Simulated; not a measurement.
**Ca2TiN2: one candidate of a structure search**

The task: take a trial cell of Ca2TiN2 to zero force and stress.

Method: DFT PBE, scalar-relativistic, plane waves, PAW.

## (1) The structure to begin with

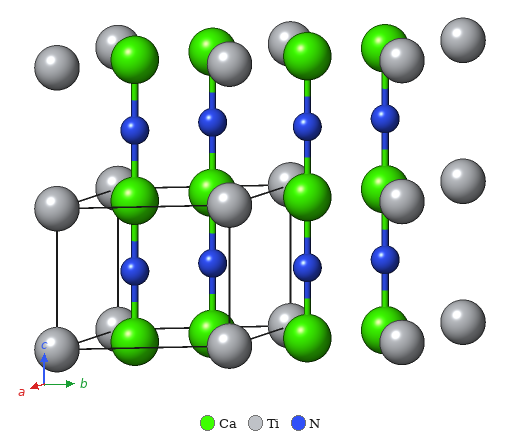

Start, viewed slightly off an axis; calcium green, titanium light grey, nitrogen blue. 1×2×2 cells are drawn. Atoms on the faces are drawn again on the opposite ones.

Coordinates:

```
Ca Ti N
1.0
     4.89396    0.00000    0.00000
    -2.44698    4.23829    0.00000
     0.00000    0.00000    3.97338
Ca Ti N
2 1 2
Direct
  0.33333 0.66667 0.00000
  0.66667 0.33333 0.00000
  0.00000 0.00000 0.00000
  0.33333 0.66667 0.50000
  0.66667 0.33333 0.50000
```

The cell is invented: random cell by space group and Wyckoff sites (P6/mmm, No. 191). The dimensions are guesses.

## (2) The guess as it stands, on a coarse mesh

input.yaml

```yaml
crystal:
  lattice:
    - [4.89395732, 0.0, 0.0]
    - [-2.44697866, 4.23829136, 0.0]
    - [0.0, 0.0, 3.97337544]
  atoms:
    - { symbol: Ca, position: [0.33333333, 0.66666667, 0.0] }
    - { symbol: Ca, position: [0.66666667, 0.33333333, 0.0] }
    - { symbol: Ti, position: [0.0, 0.0, 0.0], spin: 1.0 }
    - { symbol: "N", position: [0.33333333, 0.66666667, 0.5] }
    - { symbol: "N", position: [0.66666667, 0.33333333, 0.5] }
basis:
  ecutwfc: 420
kpoints:
  mp_grid: { grid: [6, 6, 4] }
hamiltonian:
  xc: pbe
scf:
  occupations: { method: gaussian, width: 0.1 }
  lower_state_search: "off"
output:
  forces: true
  stress: true
  eigenvalues: true
  populations: true
magnetization:
  spin_polarized: true
```

Run with:

```console
dft run input.yaml --threads 1 --pin off --max-ram 2560MiB --backend cpu --events-out ev --progress --plain --runs-dir out
```

The log of the run, cut to the lines that bear on the results:

```text
[...]
SCF converged after 20 iterations
Magnetization: 2.4157 μB (22.2079 up, 19.7921 down)
Absolute magnetization: 4.4104 μB (∫|ρ↑−ρ↓|, with the PAW one-centre terms)
Spin contamination: 0.7691 ħ² per cell (⟨S²⟩ above its minimum at these occupations)
Per-site moments (μB) at R_I (Å): [(0.09377713590162935, 0.8195086845), (0.09377713590162934, 0.8195086845), (2.0997692701968944, 1.1655301245715612), (-0.4005338366948754, 0.8195086845), (-0.4005338366948754, 0.8195086845)]
Free energy (F): -6890.429859 eV
[...]
E sigma→0 (E₀):  -6890.421583 eV
Entropy (-TS):   -0.016553 eV (-3.311 meV/atom)
Fermi energy:    9.166133 eV
[...]
--- Forces (eV/Å), atoms counted from 1 ---
[...]
  atom   3  Ti     0.00000000    -0.00000000     0.00000000
  atom   4  N      0.00000000    -0.00000000     0.00000000
  atom   5  N     -0.00000000     0.00000000     0.00000000
[...]
--- Stress (GPa, compression-positive) ---
       23.291918       0.000000       0.000000
        0.000000      23.291918       0.000000
        0.000000       0.000000      29.931586
  P = ⅓ Tr σ = 25.5051 GPa (255.051 kbar)
--- Band table (eV; the first three rows and the last of 42) ---
[... band rows left out ...]
[...]
--- Löwdin populations: 5 sites ---
  site symbol       q [e]    m [muB]
     0     Ca      8.3561     0.0942
     1     Ca      8.3561     0.0942
     2     Ti     11.8789     2.9252
     3      N      6.1319    -0.5196
     4      N      6.1319    -0.5196
  spilling = 0.027263 (of n_electrons = 42.000000)
```

It took 16 s on 1 thread of AMD EPYC (Zen 3), shared host; peak memory 0.42 GiB.

Site by site:

| atom | moment in the atom's sphere (μB) | Löwdin electrons |
| --- | --- | --- |
| Ca1 | 0.09 | 8.36 |
| Ca2 | 0.09 | 8.36 |
| Ti3 | 2.10 | 11.88 |
| N4 | -0.40 | 6.13 |
| N5 | -0.40 | 6.13 |

The Löwdin counts miss 1.14 of the 42 electrons, which the atomic orbitals do not span, so they are no charges.

From the probe: pressure 25.5 GPa, largest force 0.00 eV/Å, gap on this mesh none (metal). A cheap, loose relaxation comes first.

## (3) Coarse relaxation

Edit input.yaml of step 2 so:

```diff
@@ -27 +27,6 @@
   spin_polarized: true
+relax:
+  adjacent_minimum: "off"
+  f_tol: 0.04
+  max_steps: 70
+  cell: { stress_tol: 0.4 }
```

Run with:

```console
dft run input.yaml --threads 1 --pin off --max-ram 2560MiB --backend cpu --events-out ev --progress --plain --runs-dir out
```

The log of the run:

```text
Warning: RAYON_NUM_THREADS=1 ignored (pool sized by the plan → 1); use --threads N
Engine: dft, x86_64-unknown-linux-gnu
Pseudopotentials: kind: paw
Pseudopotential: Ca, paw, valence charge 10, recommended cutoff 420 eV (normal), Ca.paw
Pseudopotential: Ti, paw, valence charge 12, recommended cutoff 420 eV (normal), Ti.paw
Pseudopotential: N, paw, valence charge 5, recommended cutoff 420 eV (normal), N.paw
Functional definition: PBE
  parameter kappa = 0.804
  parameter beta = 0.06672455060314922
  exchange = pbe_x(kappa = kappa, mu = beta*pi^2/3)
  correlation = pbe_c(beta = beta)
Crystal: 5 atoms, lattice volume = 82.416 Å³
Basis set: ecut = 420 eV, 1675 PW (Γ), exchange–correlation on 72×72×54 points (8 copies of the dense FFT grid, shifted against one another)
Bands: 27, of which v1, the nominal top of the filled ones, is band 21 counted from 1 (20 counted from 0)
Symmetry: 24 space group operations
Space group: P6/mmm (ITA 191), of the structure as read, at distance tolerance 4.4e-5 Å
Magnetic group: BNS 191.233 (UNI 1463), of the structure as read, at distance tolerance 4.4e-5 Å
k-points: 21 of 144
Non-local potential: Ca, projectors of the file, l = 0: 3, l = 1: 2, l = 2: 2
Non-local potential: Ti, projectors of the file, l = 0: 3, l = 1: 2, l = 2: 3, l = 3: 1
Non-local potential: N, projectors of the file, l = 0: 2, l = 1: 2, l = 2: 1
PAW form: soft (Blöchl's): semilocal exchange-correlation on the pseudo side does not see the compensation charge
PAW one-centre angular grid: Ca, 110 points (default); XC on 64 Gauss nodes
PAW one-centre angular grid: Ti, 590 points (default); XC on 64 Gauss nodes
PAW one-centre angular grid: N, 110 points (default); XC on 64 Gauss nodes
Initial density: superposition of atomic densities (chi_scale 0.1, normalization cell, long waves kept (reshape's long-wave potential 0.01 eV rms))
Starting moments: Σ|m| = 1 μB on 1 of 5 sites
Initial wavefunctions: pseudopotential atomic-orbital guess
Functional: x = pbe(κ = 0.804, μ = 0.2195149727645171), c = pbe(β = 0.06672455060314922)
SCF iter   1: F=—  HF=-6894.530517 eV  |F-HF|=—  |Δ(HF+E_count)|=         —  Δρ=6.44e-2 (↑6.32e-2 ↓6.44e-2)  dr2=2.16e1  dr2_m=2.30e-1  M=0.314 μB ∫|m|=0.677 μB  β_m=0.30  ethr=3.10e-3  ⟨swp⟩=5.8  Hψ=5593  notcnv=0
preconditioner: auto → Kerker (q_TF=auto, 2.438 Å⁻¹)  [metal: Δε(μ)=0.037 eV  Ē_g=4.704 eV  σ=0.100 eV  W_gap=0.20  n_scr=20 (ndim 8)  ℏωp=17.4 eV  f_vac=0.000  D(μ)=3.77/eV (n_scr^D=26)]
spin=Collinear: Kerker preconditioning applied to the charge; magnetization (m = ρ↑ − ρ↓) channel mixes plain (no charge-response kernel on spin).
SCF iter   2: F=—  HF=-6891.768205 eV  |F-HF|=—  |Δ(HF+E_count)|=    2.76e0  Δρ=4.05e-2 (↑4.05e-2 ↓2.59e-2)  dr2=7.22e0  dr2_m=1.38e-1  M=0.584 μB ∫|m|=0.679 μB  β_m=0.30  ethr=3.10e-3  ⟨swp⟩=3.0  Hψ=2451  notcnv=0  defer=36
SCF iter   3: F=—  HF=-6891.112784 eV  |F-HF|=—  |Δ(HF+E_count)|=   6.55e-1  Δρ=2.70e-2 (↑2.70e-2 ↓2.69e-2)  dr2=4.32e0  dr2_m=1.90e-2  M=0.685 μB ∫|m|=0.843 μB  β_m=0.30  ethr=3.10e-3  ⟨swp⟩=2.9  Hψ=1887  notcnv=0  defer=29
SCF iter   4: F=—  HF=-6890.461492 eV  |F-HF|=—  |Δ(HF+E_count)|=   6.51e-1  Δρ=1.63e-2 (↑1.61e-2 ↓1.63e-2)  dr2=1.58e0  dr2_m=1.61e-2  M=0.762 μB ∫|m|=0.990 μB  β_m=1.00  ethr=3.10e-3  ⟨swp⟩=2.6  Hψ=1868  notcnv=0  defer=26
SCF iter   5: F=—  HF=-6890.224592 eV  |F-HF|=—  |Δ(HF+E_count)|=   2.37e-1  Δρ=1.97e-2 (↑1.97e-2 ↓7.35e-3)  dr2=7.94e-1  dr2_m=5.55e-2  M=1.026 μB ∫|m|=1.439 μB  β_m=1.00  ethr=3.10e-3  ⟨swp⟩=2.1  Hψ=1874  notcnv=0  defer=22
SCF iter   6: F=—  HF=-6890.210868 eV  |F-HF|=—  |Δ(HF+E_count)|=   1.37e-2  Δρ=1.00e-2 (↑4.15e-3 ↓1.00e-2)  dr2=1.63e-1  dr2_m=1.80e-2  M=1.198 μB ∫|m|=1.790 μB  β_m=1.00  ethr=1.89e-3  ⟨swp⟩=2.1  Hψ=1451  notcnv=0  defer=24
SCF iter   7: F=—  HF=-6890.235663 eV  |F-HF|=—  |Δ(HF+E_count)|=   2.48e-2  Δρ=8.42e-3 (↑4.01e-3 ↓8.42e-3)  dr2=4.98e-2  dr2_m=2.57e-2  M=1.426 μB ∫|m|=2.181 μB  β_m=1.00  ethr=3.88e-4  ⟨swp⟩=2.0  Hψ=1483  notcnv=0  defer=26
SCF iter   8: F=—  HF=-6890.267791 eV  |F-HF|=—  |Δ(HF+E_count)|=   3.21e-2  Δρ=8.42e-3 (↑8.42e-3 ↓5.87e-3)  dr2=1.68e-2  dr2_m=3.63e-2  M=1.682 μB ∫|m|=2.613 μB  β_m=1.00  ethr=1.18e-4  ⟨swp⟩=2.0  Hψ=1518  notcnv=0  defer=26
SCF iter   9: F=—  HF=-6890.300971 eV  |F-HF|=—  |Δ(HF+E_count)|=   3.32e-2  Δρ=9.47e-3 (↑9.47e-3 ↓3.13e-3)  dr2=7.79e-2  dr2_m=2.64e-2  M=1.888 μB ∫|m|=3.003 μB  β_m=1.00  ethr=3.99e-5  ⟨swp⟩=2.1  Hψ=1690  notcnv=0  defer=23
SCF iter  10: F=—  HF=-6890.326194 eV  |F-HF|=—  |Δ(HF+E_count)|=   2.52e-2  Δρ=4.82e-3 (↑4.82e-3 ↓3.40e-3)  dr2=6.42e-3  dr2_m=1.21e-2  M=2.044 μB ∫|m|=3.315 μB  β_m=1.00  ethr=3.99e-5  ⟨swp⟩=2.3  Hψ=2047  notcnv=0  defer=23
SCF iter  11: F=—  HF=-6890.356805 eV  |F-HF|=—  |Δ(HF+E_count)|=   3.06e-2  Δρ=3.63e-3 (↑3.63e-3 ↓3.61e-3)  dr2=3.83e-3  dr2_m=9.22e-3  M=2.190 μB ∫|m|=3.597 μB  β_m=0.30  ethr=1.53e-5  ⟨swp⟩=2.1  Hψ=2072  notcnv=0  defer=25
Mixer restart at iter 11: flushing history
spin-set hold released at iteration 11 (site moments contracting): the magnetisation degrees of freedom join the quasi-Newton model from the next iteration; the mixer history was flushed
SCF iter  12: F=—  HF=-6890.380011 eV  |F-HF|=—  |Δ(HF+E_count)|=   2.32e-2  Δρ=4.58e-3 (↑4.58e-3 ↓3.60e-3)  dr2=7.52e-3  dr2_m=1.18e-2  M=2.242 μB ∫|m|=3.703 μB  β_m=0.65  ethr=9.13e-6  ⟨swp⟩=1.9  Hψ=1351  notcnv=0  defer=25
SCF iter  13: F=—  HF=-6890.419399 eV  |F-HF|=—  |Δ(HF+E_count)|=   3.94e-2  Δρ=4.54e-3 (↑2.50e-3 ↓4.54e-3)  dr2=5.22e-2  dr2_m=3.33e-3  M=2.308 μB ∫|m|=3.932 μB  β_m=0.62  ethr=9.13e-6  ⟨swp⟩=2.4  Hψ=2236  notcnv=0  defer=25
SCF iter  14: F=—  HF=-6890.425028 eV  |F-HF|=—  |Δ(HF+E_count)|=   5.63e-3  Δρ=4.06e-3 (↑4.06e-3 ↓1.01e-3)  dr2=2.03e-2  dr2_m=4.02e-3  M=2.421 μB ∫|m|=4.185 μB  β_m=0.77  ethr=9.13e-6  ⟨swp⟩=2.4  Hψ=2100  notcnv=0  defer=25
SCF iter  15: F=—  HF=-6890.427606 eV  |F-HF|=—  |Δ(HF+E_count)|=   2.58e-3  Δρ=2.56e-3 (↑2.56e-3 ↓1.67e-3)  dr2=5.46e-3  dr2_m=2.79e-3  M=2.418 μB ∫|m|=4.249 μB  β_m=0.85  ethr=9.13e-6  ⟨swp⟩=2.2  Hψ=1828  notcnv=0  defer=25
SCF iter  16: F=—  HF=-6890.430050 eV  |F-HF|=—  |Δ(HF+E_count)|=   2.44e-3  Δρ=7.12e-4 (↑7.12e-4 ↓3.12e-4)  dr2=4.84e-4  dr2_m=1.27e-4  M=2.411 μB ∫|m|=4.359 μB  β_m=0.83  ethr=9.13e-6  ⟨swp⟩=2.2  Hψ=2023  notcnv=0  defer=24
SCF iter  17: F=—  HF=-6890.430163 eV  |F-HF|=—  |Δ(HF+E_count)|=   1.13e-4  Δρ=2.02e-4 (↑2.02e-4 ↓8.41e-5)  dr2=4.81e-5  dr2_m=9.30e-6  M=2.420 μB ∫|m|=4.407 μB  β_m=0.92  ethr=1.15e-6  ⟨swp⟩=2.0  Hψ=1539  notcnv=0  defer=25
SCF iter  18: F=—  HF=-6890.429857 eV  |F-HF|=—  |Δ(HF+E_count)|=   3.05e-4  Δρ=6.27e-5 (↑6.27e-5 ↓3.85e-5)  dr2=1.46e-5  dr2_m=4.54e-7  M=2.419 μB ∫|m|=4.412 μB  β_m=0.94  ethr=1.15e-7  ⟨swp⟩=2.0  Hψ=1884  notcnv=0  defer=25
SCF iter  19: F=—  HF=-6890.429859 eV  |F-HF|=—  |Δ(HF+E_count)|=   1.46e-6  Δρ=1.83e-5 (↑1.83e-5 ↓7.70e-6)  dr2=7.32e-7  dr2_m=7.38e-8  M=2.416 μB ∫|m|=4.409 μB  β_m=0.97  ethr=3.47e-8  ⟨swp⟩=2.0  Hψ=1346  notcnv=0  defer=25
SCF iter  20: F=-6890.429859 eV  HF=-6890.429859 eV  |F-HF|=1.96e-9  |Δ(HF+E_count)|=   1.74e-7  Δρ=4.25e-6 (↑4.25e-6 ↓2.14e-6)  dr2=2.70e-8  dr2_m=4.22e-9  M=2.416 μB ∫|m|=4.409 μB  ethr=2.38e-10  ⟨swp⟩=5.4  Hψ=4691  notcnv=0
SCF 1 converged in 20 iterations: F = -6890.429859 eV  dr2 = 2.70e-8
relax step   1: F+E_penalty+E_count = -6890.42985909 eV  Δ(F+E_penalty+E_count) = +0.000e0 eV  max|allowed force component| = 2.961e-16 eV/Å  Δτ_max = 0.0000 Å  P = +25.505 GPa  Ω = 82.416 Å³  (20 SCF iters, dr2 threshold 1.00e-7 eV, accepted)
[... from here on, the SCF cycles and remarks between the steps are left out ...]
relax step   2: F+E_penalty+E_count = -6891.73673234 eV  Δ(F+E_penalty+E_count) = -1.307e0 eV  max|allowed force component| = 1.924e-16 eV/Å  Δτ_max = 0.0000 Å  P = +15.402 GPa  Ω = 93.222 Å³  energy of the carried Pulay correction = -1.382e-2 eV  (12 SCF iters, dr2 threshold 5.00e-7 eV, accepted)
relax step   3: F+E_penalty+E_count = -6892.57679066 eV  Δ(F+E_penalty+E_count) = -8.401e-1 eV  max|allowed force component| = 1.480e-16 eV/Å  Δτ_max = 0.0000 Å  P = +7.401 GPa  Ω = 105.631 Å³  energy of the carried Pulay correction = -2.776e-2 eV  (12 SCF iters, dr2 threshold 5.00e-7 eV, accepted)
relax step   4: F+E_penalty+E_count = -6892.91633525 eV  Δ(F+E_penalty+E_count) = -3.395e-1 eV  max|allowed force component| = 7.216e-17 eV/Å  Δτ_max = 0.0000 Å  P = +1.556 GPa  Ω = 117.781 Å³  energy of the carried Pulay correction = -3.973e-2 eV  (11 SCF iters, dr2 threshold 5.00e-7 eV, accepted)
relax step   5: F+E_penalty+E_count = -6892.94596085 eV  Δ(F+E_penalty+E_count) = -2.963e-2 eV  max|allowed force component| = 7.702e-17 eV/Å  Δτ_max = 0.0000 Å  P = -0.062 GPa  Ω = 122.642 Å³  energy of the carried Pulay correction = -4.409e-2 eV  (10 SCF iters, dr2 threshold 5.00e-7 eV, accepted)
relax step   6: F+E_penalty+E_count = -6893.28997365 eV  Δ(F+E_penalty+E_count) = -3.440e-1 eV  max|allowed force component| = 9.992e-17 eV/Å  Δτ_max = 0.0000 Å  P = +3.020 GPa  Ω = 122.642 Å³  stress off target by 3.51e0 GPa  SCF on the basis re-selected at this cell (its energy is not comparable with the rows above)  (9 SCF iters)
relax step   7: F+E_penalty+E_count = -6893.40708320 eV  Δ(F+E_penalty+E_count) = -1.171e-1 eV  max|allowed force component| = 1.464e-16 eV/Å  Δτ_max = 0.0000 Å  P = +1.346 GPa  Ω = 130.954 Å³  energy of the carried Pulay correction = -9.505e-3 eV  (10 SCF iters, dr2 threshold 5.00e-7 eV, accepted)
relax step   8: F+E_penalty+E_count = -6893.44358822 eV  Δ(F+E_penalty+E_count) = -3.651e-2 eV  max|allowed force component| = 7.425e-17 eV/Å  Δτ_max = 0.0000 Å  P = +0.174 GPa  Ω = 139.628 Å³  energy of the carried Pulay correction = -2.510e-2 eV  (10 SCF iters, dr2 threshold 5.00e-7 eV, accepted)
relax step   9: F+E_penalty+E_count = -6893.47201545 eV  Δ(F+E_penalty+E_count) = -2.843e-2 eV  max|allowed force component| = 4.649e-17 eV/Å  Δτ_max = 0.0000 Å  P = +0.265 GPa  Ω = 139.628 Å³  stress off target by 4.32e-1 GPa  SCF on the basis re-selected at this cell (its energy is not comparable with the rows above)  (8 SCF iters)
relax step  10: F+E_penalty+E_count = -6893.47403881 eV  Δ(F+E_penalty+E_count) = -2.023e-3 eV  max|allowed force component| = 9.946e-17 eV/Å  Δτ_max = 0.0000 Å  P = +0.066 GPa  Ω = 142.155 Å³  energy of the carried Pulay correction = -2.108e-3 eV  (7 SCF iters, dr2 threshold 4.68e-7 eV, accepted)
relax step  11: F+E_penalty+E_count = -6893.47614345 eV  Δ(F+E_penalty+E_count) = -2.105e-3 eV  max|allowed force component| = 7.425e-17 eV/Å  Δτ_max = 0.0000 Å  P = +0.068 GPa  Ω = 142.155 Å³  stress off target by 1.03e-1 GPa  SCF on the basis re-selected at this cell (its energy is not comparable with the rows above)  (7 SCF iters)
basis re-selected at this cell: Δ(F+E_penalty+E_count) = -2.105e-3 eV, ΔP = +0.002 GPa vs the last step (what re-selecting the basis moved, of the pressure what is left beyond the Pulay correction that the steps carried, after the strain that the cell walked since its last selection, with what the two solves' SCF thresholds leave and, on support functions, any second-order correction that the steps lacked; it is no measure of the basis error at this ecutwfc). This SCF's stress stands 1.03e-1 GPa from its target on what of the cell is left free (relax.cell.stress_tol is 4.00e-1 GPa) and its largest allowed force component is 7.42e-17 eV/Å (relax.f_tol is 4.00e-2 eV/Å): within both
SCF converged after 7 iterations
Magnetization: 1.0094 μB (21.5047 up, 20.4953 down)
Absolute magnetization: 5.9092 μB (∫|ρ↑−ρ↓|, with the PAW one-centre terms)
Spin contamination: 2.1499 ħ² per cell (⟨S²⟩ above its minimum at these occupations)
Per-site moments (μB) at R_I (Å): [(0.021315920758900375, 0.9009820725498774), (0.02131592075890037, 0.9009820725498774), (2.4518294135895196, 1.4598814878733122), (-0.9926242723479379, 0.9009820725498774), (-0.9926242723479383, 0.9009820725498774)]
Free energy (F): -6893.476143 eV
Harris-Foulkes:  -6893.476143 eV  (|F-HF|=2.56e-10)
Internal energy: -6893.467731 eV  (E = F + TS)
E sigma→0 (E₀):  -6893.471937 eV
Entropy (-TS):   -0.008413 eV (-1.683 meV/atom)
Fermi energy:    3.779052 eV
--- Per-component energies (eV) ---
  E_band       = -624.595910
  E_kinetic    = 1076.378866
  E_local      = -3580.547089  (includes V_loc(G=0)·N_el)
  E_nonlocal   = 237.213657
  E_hartree    = 1295.061823
  E_xc         = -484.629067
  E_vxc        = -606.725446  (∫ρ·V_xc dr)
  E_paw        = -3020.467324  (= ΣΔE_a)
  E_vpaw       = -341.041282  (= ΣTr[D̂ρ^β])
  E_aug_tail   = 0.000271  (compensation charges beyond the density's cutoff)
  E_ewald      = -2416.478868
  E_smearing   = -0.008413  (= −TS)
  E_closure    = 0.000000  (closes the sum)
  Σ components = -6893.476143   (vs F -6893.476143, Δ=0.00e0)
--- Forces (eV/Å), atoms counted from 1 ---
  atom   1  Ca     0.00000000     0.00000000     0.00000000
  atom   2  Ca     0.00000000    -0.00000000     0.00000000
  atom   3  Ti    -0.00000000     0.00000000     0.00000000
  atom   4  N      0.00000000    -0.00000000     0.00000000
  atom   5  N      0.00000000     0.00000000     0.00000000
  max |Σ_I F_I| component: 9.25e-18 eV/Å
--- Stress (GPa, compression-positive) ---
        0.103485      -0.000000       0.000000
       -0.000000       0.103485       0.000000
        0.000000       0.000000      -0.003272
  P = ⅓ Tr σ = 0.0679 GPa (0.679 kbar)
--- Band table (eV; the first three rows and the last of 42) ---
  k-point 0 ↑: bands = ["-53.9727", "-36.0126", "-35.9854", "-30.4581", "-30.2016", "-30.2016", "-17.3059", "-17.3059", "-17.1652", "-17.1652", "-16.8967", "-16.8629", "-7.3992", "-7.0701", "1.2108", "2.9959", "2.9959", "3.1606", "3.8556", "3.8556", "4.2443", "4.2443", "4.2463", "4.2463", "4.2888", "4.7233", "5.9186"]
[... 3 lines left out ...]
--- Relaxed structure (8 steps of the walk, 8 accepted, 3 SCFs on fresh bases) ---
  F+E_penalty+E_count = -6893.47614345 eV   max|allowed force component| = 7.425e-17 eV/Å   (the final SCF, on the basis selected at the relaxed cell)
  cell:  # Å, volume = 142.1548 Å³
    - [6.129912509153514, 0.0, 0.0]
    - [-3.064956254576757, 5.308659955902955, 0.0]
    - [0.0, 0.0, 4.368397927514558]
  atoms:
    - { symbol: Ca, position: [0.33333333333333326, 0.6666666666666665, 0.0] }
    - { symbol: Ca, position: [0.6666666666666665, 0.33333333333333326, 0.0] }
    - { symbol: Ti, position: [-6.893837471743923e-36, 1.1738973557873873e-34, 0.0] }
    - { symbol: N, position: [0.33333333333333326, 0.6666666666666665, 0.4999999999999999] }
    - { symbol: N, position: [0.6666666666666665, 0.33333333333333326, 0.4999999999999999] }
--- Löwdin populations: 5 sites ---
  site symbol       q [e]    m [muB]
     0     Ca      8.5388     0.1141
     1     Ca      8.5388     0.1141
     2     Ti     11.7782     3.0129
     3      N      6.1137    -1.2716
     4      N      6.1137    -1.2716
  spilling = 0.021828 (of n_electrons = 42.000000)
```

Wall time 2 min (1 thread of AMD EPYC (Zen 3), shared host); peak memory 0.52 GiB.

The steps of the relaxation:

```
step  E - E(step 1) (eV/cell)  largest force component (eV/Å)  pressure (GPa)  volume (Å³)
   1                   0.0000                          0.0000           25.51        82.42
   2                  -1.3069                          0.0000           15.40        93.22
   3                  -2.1469                          0.0000            7.40       105.63
   4                  -2.4865                          0.0000            1.56       117.78
   5                  -2.5161                          0.0000           -0.06       122.64
   6                  -2.8601                          0.0000            3.02       122.64
   7                  -2.9772                          0.0000            1.35       130.95
   8                  -3.0137                          0.0000            0.17       139.63
   9                  -3.0422                          0.0000            0.27       139.63
  10                  -3.0442                          0.0000            0.07       142.15
  11                  -3.0463                          0.0000            0.07       142.15
```

Step 1 is the start. Steps 6, 9, 11 each repeat the geometry before them on a plane-wave basis chosen anew, so the energy can jump there without any move.

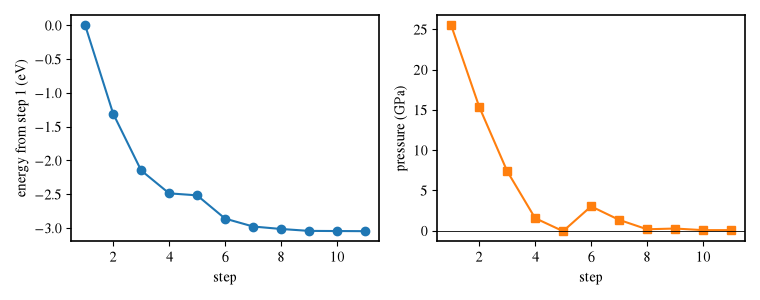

Energy and pressure along the relaxation.

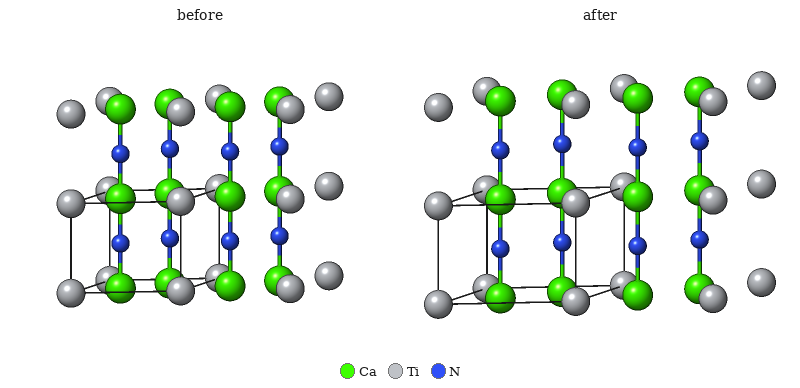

Before and after, at one scale.

|  | before | after | change |
| --- | --- | --- | --- |
| a (Å) | 4.894 | 6.130 | +25.3 % |
| b (Å) | 4.894 | 6.130 | +25.3 % |
| c (Å) | 3.973 | 4.368 | +9.9 % |
| volume (Å³/atom) | 16.48 | 28.43 | +72.5 % |
| shortest distance (Å) | 1.987 | 2.184 | +9.9 % |
| space group (0.01 Å) | P6/mmm | P6/mmm | same |

The run keeps the 24 symmetry operations of the start, so it could not have lowered the symmetry.

Site by site:

| atom | moment in the atom's sphere (μB) | Löwdin electrons |
| --- | --- | --- |
| Ca1 | 0.02 | 8.54 |
| Ca2 | 0.02 | 8.54 |
| Ti3 | 2.45 | 11.78 |
| N4 | -0.99 | 6.11 |
| N5 | -0.99 | 6.11 |

The Löwdin counts miss 0.92 of the 42 electrons, which the atomic orbitals do not span, so they are no charges.

(Part 1 of 3 ends here.)
